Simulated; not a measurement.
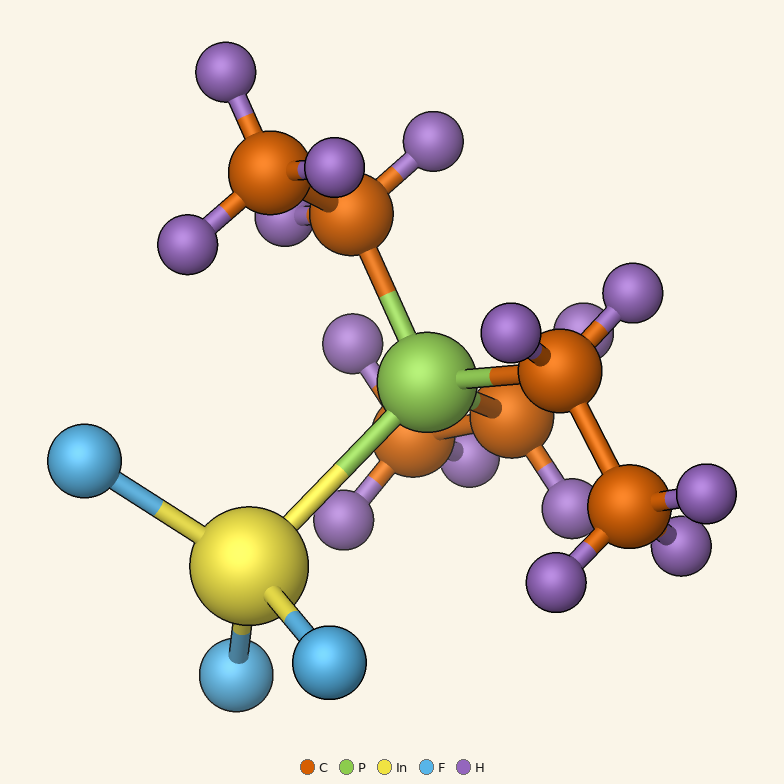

The geometry was computed by an optimisation with PBE0-D4/def2-TZVP. No frequency run is at hand to confirm it as a minimum.

Draw it as a skeletal formula.

SMILES: CC[P+](CC)(CC)[In-]([F])([F])[F]

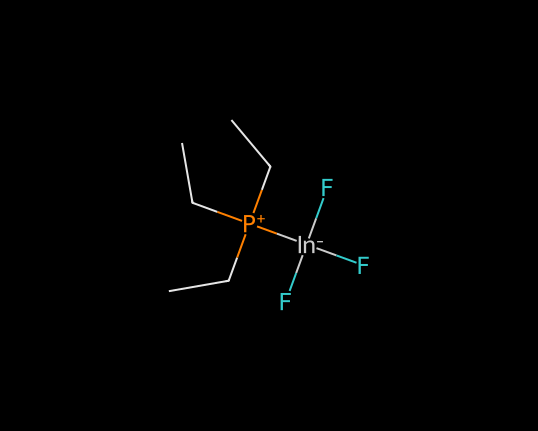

The PBE0-D4/def2-TZVP relaxation behind this (26 atoms in its input) needed 39 s on one NVIDIA H100 GPU, with 11 threads of AMD EPYC 7R13. The host was shared, so the time is rough. The program was a development build.
